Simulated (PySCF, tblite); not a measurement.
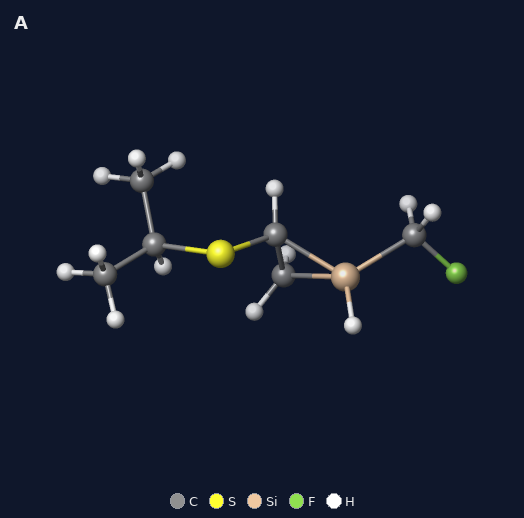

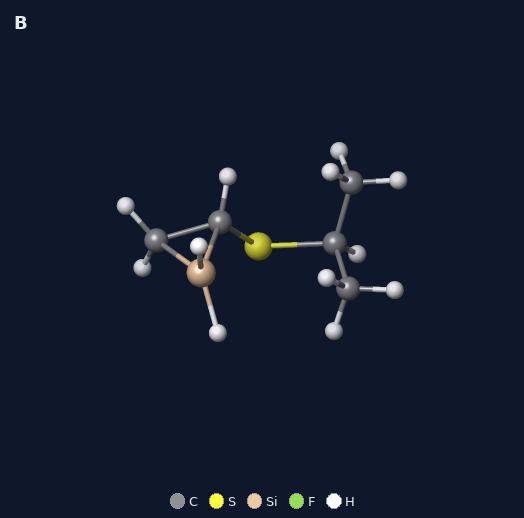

Two related species, optimised with GFN2-xTB; properties computed with PySCF 2.14.0. Both: charge 0, singlet.

Identify both.

Answer. A is C6H13FSSi (CC(C)S[C@@H]1C[Si@H]1CF), B is C5H12SSi (CC(C)S[C@H]1C[SiH2]1).

Compare them. With PBE0/pcSseg-1: dipole moment (D), HOMO–LUMO gap (eV), HOMO energy (Kohn–Sham orbital) (eV), shielding of Si (ppm), Hirshfeld charge of Si (e), IAO charge of Si (e). With GFN2-xTB: mean Si–C length (Å), mean Si–H length (Å).

```csv
quantity,A,B
dipole moment (D),2.01,1.73
HOMO–LUMO gap (eV),6.36,5.95
HOMO energy (Kohn–Sham orbital) (eV),−6.29,−5.87
shielding of Si (ppm),462.0,490.6
Hirshfeld charge of Si (e),0.34,0.30
IAO charge of Si (e),0.81,0.61
mean Si–C length (Å),1.895,1.888
mean Si–H length (Å),1.449,1.450
```

Each is one conformer, and GFN2-xTB frequency runs at these geometries show minima.

The geometry is semi-empirical. Around Si such bond lengths and angles can be off by a tenth of an ångström or more and by several degrees, and values that hang on the shape move with them.

Wall-clock times with 19 to 22 atoms in the input: PBE0/pcSseg-1 NMR shielding in PySCF (2 runs), 59 to 98 s each. They ran on one thread of Arm Neoverse N1. Each time covers all that its run computed. The hosts were shared with other jobs.
